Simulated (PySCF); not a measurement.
## Run report: CH5GeS, excited-state calculation

The run: excited-state calculation of CH5GeS, multiplicity 2. Method and program: TDA (TPSSh)/aug-pc-1, UKS (PySCF 2.14.0).

The run did not end well. The geometry comes from this level: PBE0-D4/def2-TZVP.

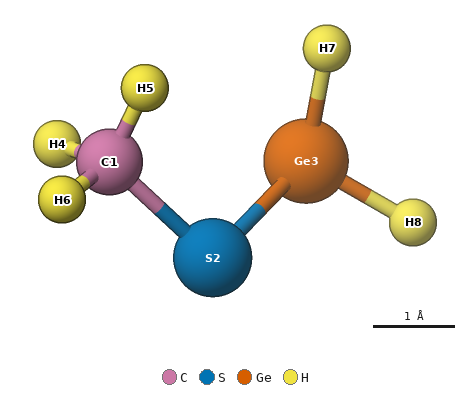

**Figure 1.** The structure as given in the input (ball-and-stick view, seen at a tilt; atoms are numbered from 1 in the order of the input). Sticks mark near contacts. Bond lengths as drawn: C–H 1.09 Å, C–S 1.81 Å, Ge–H 1.55 Å and Ge–S 2.21 Å.

The input (calc.py):
```python
from pyscf import gto, dft, tdscf

molecule = gto.M(
    atom='geometry.xyz',
    spin=1,
    max_memory=1860,
    basis='aug-pc-1',
    verbose=3,
    charge=0,
)

mf = dft.UKS(molecule)
mf.xc = 'tpssh'
mf.conv_tol = 1e-10
mf.grids.level = 4
mf.kernel()
if not mf.converged:
    mf = mf.newton().run(mf.mo_coeff, mf.mo_occ)

e_tot = mf.e_tot
print('E(%s) = %.9f' % ('TPSSH', e_tot))

td = tdscf.TDA(mf)
td.nstates = 3
td.kernel()
td.analyze()
roots = td.e * 27.211386
osc = td.oscillator_strength()
print('state   eV      nm      f')
for i, (w, f) in enumerate(zip(roots, osc), 1):
    print('%3d %9.4f %8.1f %9.5f' % (i, w, 1239.842 / w, f))
```

File geometry.xyz:
```
8

C     -0.638800     1.117100    -0.402100
S     -0.851700    -0.165700     0.859600
Ge     0.635300    -1.648900     0.181700
H     -0.953800     0.758700    -1.381500
H      0.395600     1.457800    -0.444800
H     -1.275800     1.952200    -0.111100
H      1.964600    -0.906300    -0.127100
H      0.816700    -2.622000     1.369500
```

Launched with:
```bash
OMP_NUM_THREADS=1 python calc.py
```

Log:
```
WARN: HOMO -0.177363041728712 >= LUMO -0.177363041728712

converged SCF energy = -2516.19030114138  <S^2> = 0.75286999  2S+1 = 2.0028679
E(TPSSH) = -2516.190301141
```

What the run reported:

| quantity | value |
| --- | --- |
| outcome | stopped at the time limit |
| basis functions | 131 |
| hardware | 1 thread of Arm Neoverse V1, 24 GiB of memory available, shared host |
| wall time | 10 min |
| peak memory | 1.1 GiB |

Diagnosis:

The run was cut off by its time limit, so the output is incomplete.
